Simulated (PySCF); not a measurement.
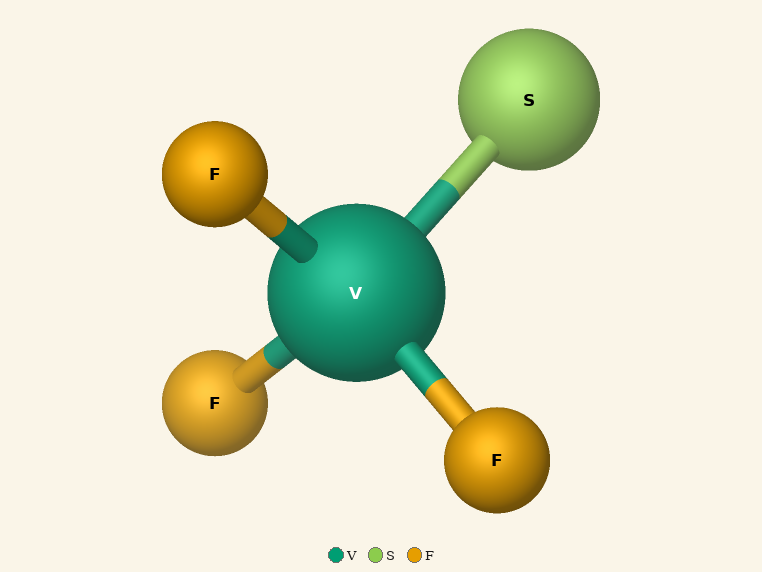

The species is neutral and a spin singlet. The computed structure is the end point of a PBE/def2-SVP optimisation. Method: RKS-based PBE, V def2-SVP, S def2-SVP, F def2-SVP; non-relativistic; density fitting (PySCF 2.14.0).

Computed properties:

The species is VSF₃.
- dipole moment: 0.03 D
- HOMO energy (Kohn–Sham orbital): −7.52 eV
- LUMO energy (Kohn–Sham orbital): −4.84 eV
- HOMO–LUMO gap: 2.68 eV
- mean static polarisability: 42.2 bohr³

The search tried a few shapes and spins; others may lie lower.

Time and hardware: the PySCF run behind this (5 atoms in its input) took 24 s (wall time) on 4 threads (processor not recorded).
